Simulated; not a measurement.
# Phonons of Mn3BSb (Mn3SbB antiperovskite), part 2 of 3

The plan: relax Mn3BSb (Mn3SbB antiperovskite), check its phonons, and, if the lattice is stable, compute its Eliashberg function and ρ(T).

DFT PBE, scalar-relativistic, plane waves, PAW.

So far. Step 2 (Relaxing cell and atoms): The largest force is now zero by symmetry and the largest stress component 0.0097 GPa, small enough for phonons. The relaxed cell has a = 4.099 Å (conventional setting).

The structure was built from a prototype and need not be the compound's stable phase.

**3. Lattice stability: q 2×2×2, k 4×4×4**

Couplings are defined for a stable lattice alone, so phonons come first.

Contents of input.yaml:

```yaml
crystal:
  lattice:
    - [4.0987453812, 0.0, 0.0]
    - [0.0, 4.0987453812, 0.0]
    - [0.0, 0.0, 4.0987453812]
  atoms:
    - { symbol: Sb, position: [0.0, 0.0, 0.0] }
    - { symbol: Mn, position: [0.5, 0.5, 0.0], spin: 2.86 }
    - { symbol: Mn, position: [0.5, 0.0, 0.5], spin: 2.86 }
    - { symbol: Mn, position: [0.0, 0.5, 0.5], spin: 2.86 }
    - { symbol: B, position: [0.5, 0.5, 0.5], spin: -0.22 }
kpoints:
  mp_grid: { grid: [4, 4, 4] }
hamiltonian:
  xc: pbe
scf:
  occupations: { method: gaussian, width: 0.15 }
output:
  eigenvalues: true
  populations: true
magnetization:
  spin_polarized: true
phonons:
  method: dfpt
  qmesh: [2, 2, 2]
  temperatures: { t_max: 1000, t_step: 50 }
  qpath:
    path:
      - [[0.0, 0.0, 0.0], [0.0, 0.5, 0.0], [0.5, 0.5, 0.0], [0.0, 0.0, 0.0], [0.5, 0.5, 0.5], [0.0, 0.5, 0.0]]
      - [[0.5, 0.5, 0.5], [0.5, 0.5, 0.0]]
    npoints: 10
```

Run with:

```
> dft run input.yaml --threads 4 --pin off --max-ram 16384MiB --backend cpu --events-out ev --progress --plain --runs-dir out
```

Numbers of over 12 decimals in the logs are rounded to 6 here.

The program printed:

```text
[...]
Crystal: 5 atoms, lattice volume = 68.858 Å³
Basis set: ecut = 420 eV, 1357 PW (Γ), exchange–correlation on 60×60×60 points (8 copies of the dense FFT grid, shifted against one another)
Bands: 44, of which v1, the nominal top of the filled ones, is band 32 counted from 1 (31 counted from 0)
Symmetry: 48 space group operations
[...]
k-points: 10 of 64
[...]
Starting moments: Σ|m| = 8.8 μB on 4 of 5 sites
[...]
SCF 1 converged in 12 iterations: F = -18336.560154 eV  dr2 = 1.29e-9
[...]
a single point of the input's cell can leave the moments in the input for a lower state (scf.lower_state_search): this run first made a single point of its cell. This run's own SCFs start from the density of the state that the single point found, with the moments in the input. The single point stayed on the moments in the input.
Stability of the state it starts from, as read at its close in the collinear treatment: not read negative (Ritz values of 1 − χ₀K, real part plus size of imaginary part, from 0.99 to 1.4, by its mixing steps under the symmetry group of the SCF that read it); its run was given moments
[...]
SCF iter   1: F=—  HF=-18336.560156 eV  |F-HF|=—  |Δ(HF+E_count)|=         —  Δρ=1.91e-6 (↑1.91e-6 ↓9.17e-7)  dr2=2.29e-9  dr2_m=6.43e-10  M=9.041 μB ∫|m|=9.720 μB  β_m=0.65  ethr=3.25e-8  ⟨swp⟩=3.5  Hψ=5697  notcnv=0
eigensolver tolerance schedule: the retry pair's looser diagonalisation over-reported the residual by 8949.02 of it (diagonalisation noise at 0.10 of the residual, at the tolerance the schedule requests for it); recorded, not acted on — ethr = c·dr2/N_el stays at c = 1.0e-1
[...]
SCF iter   2: F=—  HF=-18336.560154 eV  |F-HF|=—  |Δ(HF+E_count)|=   1.87e-6  Δρ=1.74e-6 (↑1.74e-6 ↓7.05e-7)  dr2=2.87e-9  dr2_m=2.12e-10  M=9.041 μB ∫|m|=9.720 μB  β_m=0.34  ethr=3.63e-12  ⟨swp⟩=3.0  Hψ=1865  notcnv=0
[...]
SCF iter   8: F=-18336.560154 eV  HF=-18336.560154 eV  |F-HF|=7.28e-12  |Δ(HF+E_count)|=  3.64e-12  Δρ=3.39e-8 (↑2.25e-8 ↓3.39e-8)  dr2=2.87e-12  dr2_m=6.06e-14  M=9.041 μB ∫|m|=9.720 μB  ethr=1.00e-12  ⟨swp⟩=3.8  Hψ=3230  notcnv=0
SCF 2 converged in 8 iterations: F = -18336.560154 eV  dr2 = 2.87e-12
[...]
SCF iter   4: F=-18336.560154 eV  HF=-18336.560154 eV  |F-HF|=3.64e-12  |Δ(HF+E_count)|=    0.00e0  Δρ=5.53e-8 (↑5.53e-8 ↓5.19e-8)  dr2=8.90e-12  dr2_m=2.54e-13  M=9.041 μB ∫|m|=9.720 μB  ethr=1.00e-12  ⟨swp⟩=2.0  Hψ=1570  notcnv=0
SCF 3 converged in 4 iterations: F = -18336.560154 eV  dr2 = 8.90e-12
phonons: the bands overlap, so this run is a metal and interpolates without the dipole-dipole term. If the crystal is really an insulator or semiconductor, its LO-TO splitting is missing
NSCF: frozen V_eff on 10 k-points
[...]
DFPT response loops at q = (0, 0, 0) (fractional): preconditioner auto → Kerker (q_TF=auto, 2.688 Å⁻¹) (partly filled bands, converged f_vac=0.000); β = 1.00, the filter's whole step (`scf.mixing.beta` (0.30) is not read by the response loops under this deck's `scf.mixing.preconditioner`; to damp them name `kerker` or `kerker_dos`, under which they read `scf.mixing.beta`, and type it under 1.00, their step now; both keys bind the ground state too); Anderson in place of MSR1
[...]
SCF converged after 8 iterations
Magnetization: 9.0409 μB (36.0204 up, 26.9796 down)
Absolute magnetization: 9.7197 μB (∫|ρ↑−ρ↓|, with the PAW one-centre terms)
[...]
Per-site moments (μB) at R_I (Å): [(-0.045950, 1.195528), (2.709271, 0.845366), (2.709271, 0.845366), (2.709271, 0.845366), (-0.191157, 0.845366)]
Free energy (F): -18336.560154 eV
[...]
Internal energy: -18336.508276 eV  (E = F + TS)
E sigma→0 (E₀):  -18336.534215 eV
Entropy (-TS):   -0.051878 eV (-10.376 meV/atom)
Fermi energy:    15.454333 eV
[...]
--- Band table (eV; the first three rows and the last of 20) ---
  k-point 0 ↑: bands = [... 28 lower, 13.5532, 13.5532, 13.9964, 13.9964, 14.5401, 14.8005, 14.8005, 14.8005, ... 8 higher]
  k-point 1 ↑: bands = [... 28 lower, 13.4084, 13.7414, 13.7414, 13.9900, 14.3066, 14.8010, 15.2288, 15.2288, ... 8 higher]
  k-point 2 ↑: bands = [... 28 lower, 13.2329, 13.6314, 13.6314, 13.7990, 14.0820, 14.8016, 15.6737, 16.5659, ... 8 higher]
  k-point 9 ↓: bands = [... 28 lower, 15.7585, 15.7585, 15.7585, 16.9190, 16.9190, 17.2629, 17.6628, 17.6628, ... 8 higher]
--- Phonons (Γ-DFPT): 4 representative perturbations + reference (Σ response iterations 24) ---
  ASR residual: 3.522e-5 → 0.000e0 eV/Å²; symmetrization residual: 5.447e-7 eV/Å²
  ASR residual per site (eV/Å²): 1.03e-5 3.52e-5 3.52e-5 3.52e-5 8.91e-6
  Γ frequencies (cm⁻¹): 0.00 0.00 0.00 127.53 127.53 127.53 129.62 129.62 129.62 155.05 155.05 155.05 620.83 620.83 620.83
--- Phonons (arbitrary-q DFPT): 4 irreducible q on the 2×2×2 mesh ---
  q = [0.0000, 0.0000, 0.0000] (star 1, of the zone-centre solve; hermiticity 7.15e-8, symmetrization 1.52e-12): -0.00 -0.00 -0.00 127.53 127.53 127.53 129.62 129.62 129.62 155.05 155.05 155.05 620.83 620.83 620.83
  q = [0.0000, 0.0000, -0.5000] (star 3, 9 solved perturbations in 126 linear systems a pass and spin channel, the states on 27 of 64 k-point pairs; hermiticity 5.65e-8, symmetrization 1.21e-12): 44.01 61.57 61.57 72.22 81.55 81.55 118.72 125.92 125.92 126.57 126.57 269.85 586.32 621.83 621.83
[...]
sum rule: each row above includes the acoustic sum rule's correction from the zone centre's row sums; it moved no ω² by more than (0.47 cm⁻¹)²
  mesh force constants: q→R imaginary residual 4.45e-18; ASR residual 3.522e-5 → 0.000e0 eV/Å²; symmetrization residual 1.954e-14 eV/Å²
  interpolated dispersion: 62 rows × 15 modes
  density of states and harmonic sums: on the 16×16×16 q-mesh, interpolated from the force constants of a 2×2×2 supercell (no non-analytic term)
  largest difference from the sums on the solved wave vectors: F 3.23e-2 eV, S 3.43e-5 and C_V 3.06e-5 eV/K
  zero-point energy: 0.200094 eV/cell   skipped modes (ω ≤ 0): 115, of them read as no rigid motion or as one in doubt: 112 (7.727e-1 modes/cell left out, lowest -61.30 cm⁻¹)   left out of the sums: 5.16e-2 of the cell's modes: C_V's classical limit lies that fraction below 3 k_B per atom; for a crystal, a wire or a layer, F and S can be off by more, and a phonons.interpolated_qmesh denser along its periods is the remedy for the sampling
--- Löwdin populations: 5 sites ---
  site symbol       q [e]    m [muB]
     0     Sb     15.3361    -0.0881
     1     Mn     14.3804     3.1755
     2     Mn     14.3804     3.1755
     3     Mn     14.3804     3.1755
     4      B      4.0705    -0.3829
  spilling = 0.007178 (of n_electrons = 63.000000)
```

Elapsed: 2 min, on 4 threads of Arm Neoverse V1, shared host; peak memory 1.5 GiB.

Numbers from this step:

```yaml
magnetization: 9.041 μB
absolute_magnetization: 9.720 μB
site_moments: -0.04595, 2.709, 2.709, 2.709, -0.1912 μB
share_of_imaginary_modes_in_the_plain_interpolation_between_solved_wavevectors: 0.051
highest_frequency_solved_or_plainly_interpolated: 621.8 cm⁻¹
```

Solved on the 2×2×2 mesh alone; all other wavevectors are interpolated. Phonon branches along the path, in cm⁻¹:

| point | branch 1 | branch 2 | branch 3 | branch 4 | branch 12 | branch 13 | branch 14 | branch 15 |
| --- | --- | --- | --- | --- | --- | --- | --- | --- |
| Γ | 0 | 0 | 0 | 128 | 155 | 621 | 621 | 621 |
| X | 44 | 62 | 62 | 72 | 270 | 586 | 622 | 622 |
| M | -61 | 50 | 50 | 78 | 292 | 592 | 592 | 620 |
| Γ | 0 | 0 | 0 | 128 | 155 | 621 | 621 | 621 |
| R | 35 | 35 | 35 | 80 | 318 | 581 | 581 | 581 |
| X | 44 | 62 | 62 | 72 | 270 | 586 | 622 | 622 |
| jump to R | 35 | 35 | 35 | 80 | 318 | 581 | 581 | 581 |
| M | -61 | 50 | 50 | 78 | 292 | 592 | 592 | 620 |

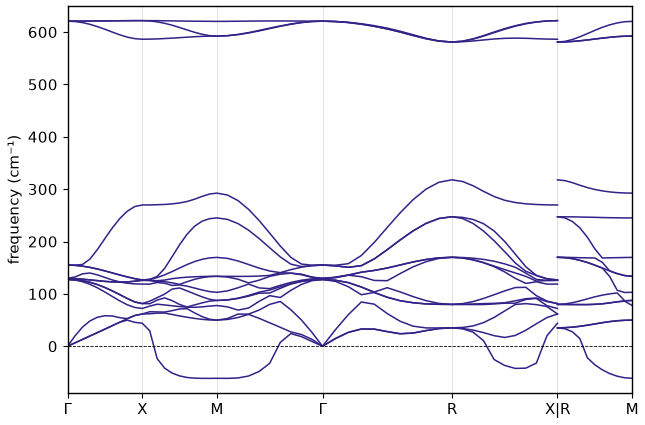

Phonon branches along the path.

Lowest modes at the softest wavevector of the mesh. The modes at q = (0.500, 0.500, 0.000) (shares of kinetic energy by element, %) (negative means imaginary):

| mode | frequency (cm⁻¹) | Sb % | Mn % | B % |
| --- | --- | --- | --- | --- |
| 1 | -61.2 | 0 | 100 | 0 |
| 2 | 49.9 | 26 | 74 | 0 |
| 3 | 49.9 | 26 | 74 | 0 |
| 4 | 77.8 | 0 | 85 | 15 |
| 5 | 87.5 | 0 | 100 | 0 |
| 6 | 87.5 | 0 | 100 | 0 |

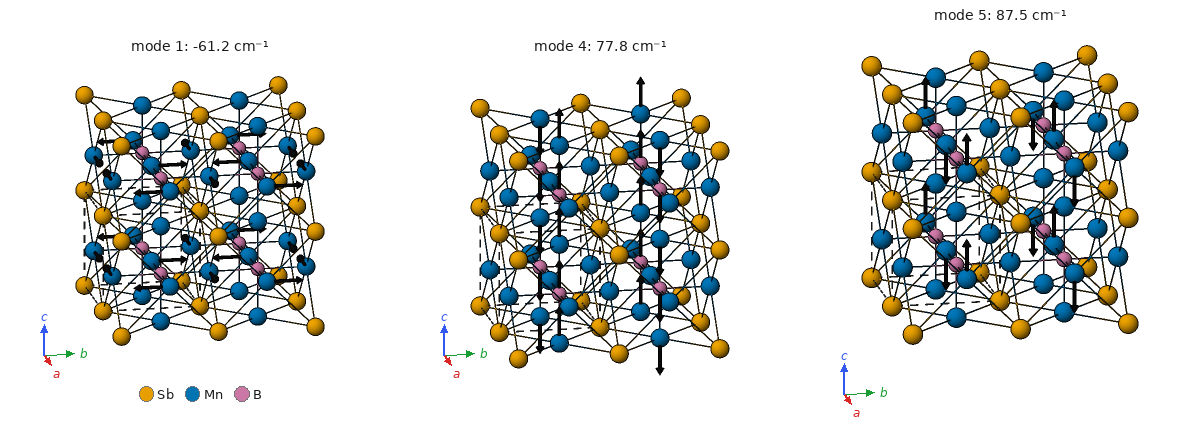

Displacement patterns of modes 1, 4 and 5 at q = (0.500, 0.500, 0.000); arrows are exaggerated. 2×2×2 cells are drawn. Some periodic images of atoms are drawn too.

Among the solved wavevectors the lowest mode, translations apart, is -61.2 cm⁻¹, imaginary.

**4. Lattice stability: q 2×2×2, k 6×6×6**

An imaginary mode on so few k-points may come from the sampling, so the phonons are repeated with another k mesh.

input.yaml, as its differences from that of step 3:

```diff
@@ -12,3 +12,3 @@
 kpoints:
-  mp_grid: { grid: [4, 4, 4] }
+  mp_grid: { grid: [6, 6, 6] }
 hamiltonian:
```

The mesh is denser.

The program printed:

```text
[...]
Crystal: 5 atoms, lattice volume = 68.858 Å³
Basis set: ecut = 420 eV, 1357 PW (Γ), exchange–correlation on 60×60×60 points (8 copies of the dense FFT grid, shifted against one another)
Bands: 44, of which v1, the nominal top of the filled ones, is band 32 counted from 1 (31 counted from 0)
Symmetry: 48 space group operations
[...]
k-points: 20 of 216
[...]
Starting moments: Σ|m| = 8.8 μB on 4 of 5 sites
[...]
SCF 1 converged in 12 iterations: F = -18336.556156 eV  dr2 = 1.59e-8
[...]
SCF iter   7: F=-18336.556156 eV  HF=-18336.556156 eV  |F-HF|=0.00e0  |Δ(HF+E_count)|=    0.00e0  Δρ=6.69e-8 (↑3.10e-8 ↓6.69e-8)  dr2=5.62e-12  dr2_m=2.93e-13  M=8.593 μB ∫|m|=9.355 μB  ethr=1.00e-12  ⟨swp⟩=3.7  Hψ=6391  notcnv=0
SCF 2 converged in 7 iterations: F = -18336.556156 eV  dr2 = 5.62e-12
[...]
SCF iter   4: F=-18336.556156 eV  HF=-18336.556156 eV  |F-HF|=1.09e-11  |Δ(HF+E_count)|=  3.64e-12  Δρ=6.60e-8 (↑4.01e-8 ↓6.60e-8)  dr2=7.67e-12  dr2_m=3.69e-13  M=8.593 μB ∫|m|=9.355 μB  ethr=1.00e-12  ⟨swp⟩=2.0  Hψ=3162  notcnv=0
SCF 3 converged in 4 iterations: F = -18336.556156 eV  dr2 = 7.67e-12
[...]
SCF converged after 7 iterations
Magnetization: 8.5934 μB (35.7967 up, 27.2033 down)
Absolute magnetization: 9.3557 μB (∫|ρ↑−ρ↓|, with the PAW one-centre terms)
[...]
Per-site moments (μB) at R_I (Å): [(-0.061251, 1.195528), (2.603380, 0.845366), (2.603380, 0.845366), (2.603380, 0.845366), (-0.199257, 0.845366)]
Free energy (F): -18336.556156 eV
[...]
Internal energy: -18336.507460 eV  (E = F + TS)
E sigma→0 (E₀):  -18336.531808 eV
Entropy (-TS):   -0.048696 eV (-9.739 meV/atom)
Fermi energy:    15.511572 eV
[...]
--- Band table (eV; the first three rows and the last of 40) ---
  k-point 0 ↑: bands = [... 28 lower, 13.6022, 13.6022, 14.0671, 14.0671, 14.5889, 14.8817, 14.8817, 14.8817, ... 8 higher]
  k-point 1 ↑: bands = [... 28 lower, 13.5949, 13.7709, 13.7709, 14.0671, 14.4807, 14.8820, 15.0029, 15.0029, ... 8 higher]
  k-point 2 ↑: bands = [... 28 lower, 13.3701, 13.7591, 13.7591, 14.0249, 14.2214, 14.8825, 15.7138, 15.7138, ... 8 higher]
  k-point 19 ↓: bands = [... 28 lower, 15.7026, 15.7026, 15.7026, 16.8570, 16.8570, 17.1999, 17.6014, 17.6014, ... 8 higher]
[...]
ASR residual: 6.028e-5 → 0.000e0 eV/Å²; symmetrization residual: 1.914e-6 eV/Å²
  ASR residual per site (eV/Å²): 1.12e-5 6.03e-5 6.03e-5 6.03e-5 2.03e-5
[...]
--- Phonons (arbitrary-q DFPT): 4 irreducible q on the 2×2×2 mesh ---
[...]
interpolated dispersion: 62 rows × 15 modes
[...]
--- Löwdin populations: 5 sites ---
  site symbol       q [e]    m [muB]
     0     Sb     15.2808    -0.1349
     1     Mn     14.4092     3.0548
     2     Mn     14.4092     3.0548
     3     Mn     14.4092     3.0548
     4      B      4.0410    -0.4029
  spilling = 0.007152 (of n_electrons = 63.000000)
```

Wall time 5 min (4 threads); peak memory 1.4 GiB.

Numbers from this step:

```yaml
magnetization: 8.593 μB
absolute_magnetization: 9.356 μB
site_moments: -0.06125, 2.603, 2.603, 2.603, -0.1993 μB
share_of_imaginary_modes_in_the_plain_interpolation_between_solved_wavevectors: 0.1058
highest_frequency_solved_or_plainly_interpolated: 613.8 cm⁻¹
```

Solved on the 2×2×2 mesh alone; all other wavevectors are interpolated. The phonon branches at the labelled points (cm⁻¹):

| point | branch 1 | branch 2 | branch 3 | branch 4 | branch 12 | branch 13 | branch 14 | branch 15 |
| --- | --- | --- | --- | --- | --- | --- | --- | --- |
| Γ | 0 | 0 | 0 | 121 | 146 | 612 | 612 | 612 |
| X | -46 | 32 | 32 | 60 | 262 | 566 | 614 | 614 |
| M | -87 | -44 | 42 | 42 | 289 | 568 | 568 | 603 |
| Γ | 0 | 0 | 0 | 121 | 146 | 612 | 612 | 612 |
| R | -35 | -35 | -35 | 86 | 318 | 557 | 557 | 557 |
| X | -46 | 32 | 32 | 60 | 262 | 566 | 614 | 614 |
| jump to R | -35 | -35 | -35 | 86 | 318 | 557 | 557 | 557 |
| M | -87 | -44 | 42 | 42 | 289 | 568 | 568 | 603 |

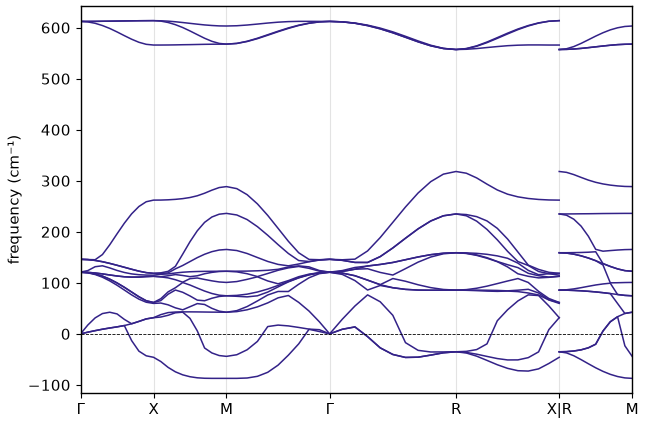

Phonon branches along the path.

Lowest modes at the softest wavevector of the mesh. The modes at q = (0.000, 0.500, 0.500) (shares of kinetic energy by element, %) (negative means imaginary):

| mode | frequency (cm⁻¹) | Sb % | Mn % | B % |
| --- | --- | --- | --- | --- |
| 1 | -87.2 | 0 | 100 | 0 |
| 2 | -44.1 | 0 | 85 | 15 |
| 3 | 42.4 | 20 | 80 | 0 |
| 4 | 42.4 | 20 | 80 | 0 |
| 5 | 74.6 | 0 | 100 | 0 |
| 6 | 74.6 | 0 | 100 | 0 |

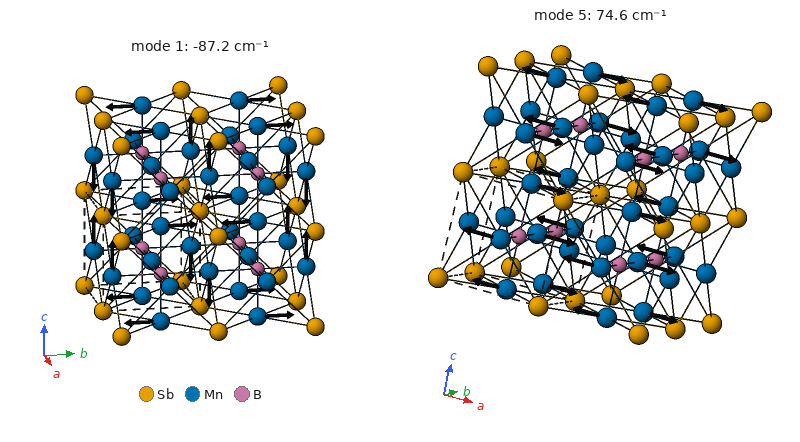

Displacement patterns of modes 1 and 5 at q = (0.000, 0.500, 0.500); arrows are exaggerated. 2×2×2 cells are drawn. Some periodic images of atoms are drawn too.

The modes has structure finer than the step of the table below, so its rows give means over 50 cm⁻¹, whole bins alone (the curve runs from -97.2 to 642 cm⁻¹). Peaks (cm⁻¹: height): B 572.4: 0.0539, 604.9: 0.0576; Mn -74.0: 0.0233, 84.1: 0.0635, 135.3: 0.0538, 223.6: 0.0204, 265.5: 0.0164, 604.9: 0.00988; Sb 84.1: 0.0369, 126.0: 0.0510.

Phonopy on the run's constants, 13x13x13 mesh, Gaussian sigma 5.3 cm⁻¹. Table of modes by wavenumber; means over each step; values in 1/cm⁻¹/cell:

| wavenumber (cm⁻¹) | B | Mn | Sb |
| --- | --- | --- | --- |
| -50 | 7.1e-5 | 0.0190 | 0.00121 |
| 0 | 2.6e-4 | 0.0112 | 0.00220 |
| 50 | 5.9e-4 | 0.0243 | 0.00438 |
| 100 | 0.00153 | 0.0487 | 0.0355 |
| 150 | 0.00163 | 0.0363 | 0.0165 |
| 200 | 9.2e-4 | 0.0123 | 1.1e-5 |
| 250 | 4.6e-4 | 0.0129 | 0 |
| 300 | 9.7e-5 | 0.00435 | 0 |
| 350 | 0 | 3.9e-6 | 0 |
| 400 | 0 | 0 | 0 |
| 450 | 0 | 0 | 0 |
| 500 | 0 | 0 | 0 |
| 550 | 0.0157 | 3.5e-4 | 2.9e-6 |
| 600 | 0.0386 | 0.00518 | 1.0e-5 |

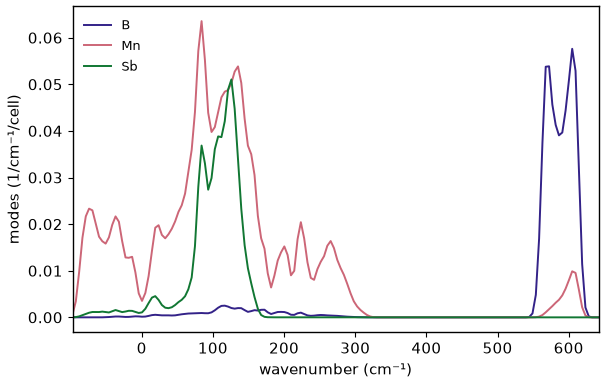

Modes against wavenumber.

No LO-TO term; unit eigenvectors of the mass-weighted matrix. Modes at Γ, with each element's share of the kinetic energy:

| mode | frequency (cm⁻¹) | symmetry | Sb % | Mn % | B % |
| --- | --- | --- | --- | --- | --- |
| 1 | 0.0 | T1u | 41 | 55 | 4 |
| 2 | 0.0 | T1u | 41 | 55 | 4 |
| 3 | 0.0 | T1u | 41 | 55 | 4 |
| 4 | 120.7 | unnamed | 0 | 100 | 0 |
| 5 | 120.7 | unnamed | 0 | 100 | 0 |
| 6 | 120.7 | unnamed | 0 | 100 | 0 |
| 7 | 121.0 | unnamed | 32 | 58 | 10 |
| 8 | 121.0 | unnamed | 32 | 58 | 10 |
| 9 | 121.0 | unnamed | 32 | 58 | 10 |
| 10 | 146.1 | T1u | 27 | 70 | 3 |
| 11 | 146.1 | T1u | 27 | 70 | 3 |
| 12 | 146.1 | T1u | 27 | 70 | 3 |
| 13 | 612.3 | T1u | 0 | 17 | 83 |
| 14 | 612.3 | T1u | 0 | 17 | 83 |
| 15 | 612.3 | T1u | 0 | 17 | 83 |

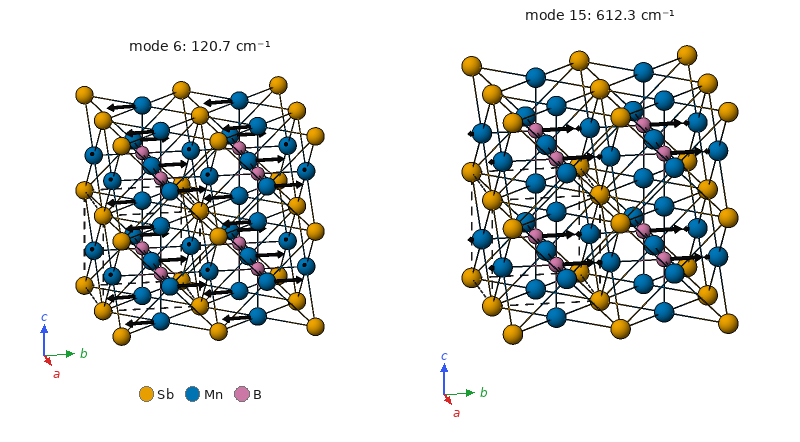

Displacement patterns of modes 6 and 15 at Γ; arrows are exaggerated. 2×2×2 cells are drawn. Some periodic images of atoms are drawn too.

Among the solved wavevectors the lowest mode, translations apart, is -87.2 cm⁻¹, imaginary.

(Continued in part 3 of 3.)

[Logs are printed without paths, hosts, clocks, repeated set-up lines and the standing remarks that a program may print on its own settings, such as how far it seeks lower states.]

[Hosts, paths, dates, database ids (printed as entryN), source tags and the programs' standing remarks are cut or masked in the printed files.]
